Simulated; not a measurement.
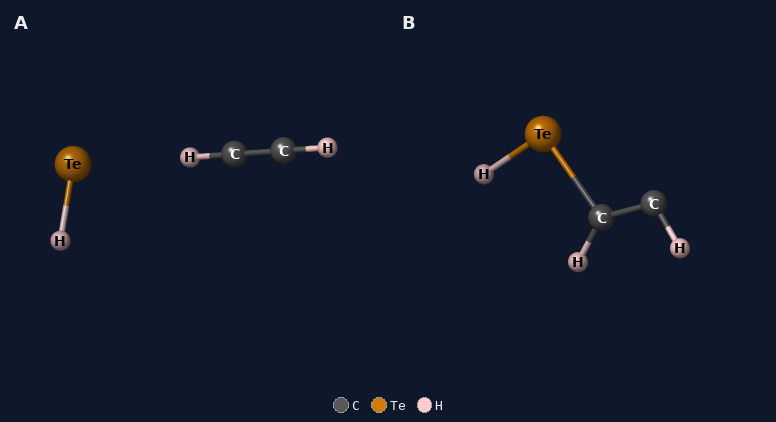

2 stationary structures of one formula. Charge −1, singlet. Geometries: PBE0-D4/def2-TZVPD. Electronic energies: PBE0-D4/def2-TZVPPD, without zero-point energy. No frequency run is at hand to confirm each as a minimum.

### Which is lowest in energy, and by how much?

A is lowest; B lies 116.3 kJ/mol above it (Cs).

Give E(B) − E(A) in kJ/mol at these levels too: ωB97M-V/def2-TZVPPD; PBE-D4/def2-TZVPPD; PBE0-D4/def2-TZVPD; PBE0-D4/def2-TZVPPD; r2SCAN-D4/def2-TZVPPD; B3LYP-D4/def2-TZVPPD; RHF-CCSD(T) (frozen core)/def2-TZVPPD.

```csv
level,E(B) − E(A) (kJ/mol)
ωB97M-V/def2-TZVPPD,+135.4
PBE-D4/def2-TZVPPD,+101.5
PBE0-D4/def2-TZVPD,+116.1
PBE0-D4/def2-TZVPPD,+116.3
r2SCAN-D4/def2-TZVPPD,+115.2
B3LYP-D4/def2-TZVPPD,+126.8
RHF-CCSD(T) (frozen core)/def2-TZVPPD,+136.9
```

Time and hardware: 14 timed runs behind this (inputs of 6 atoms) took 1.6 to 79 s of wall time each (median 3.7 s), on 2 threads of Arm Neoverse V2. The hosts were shared, and the program was a development build.
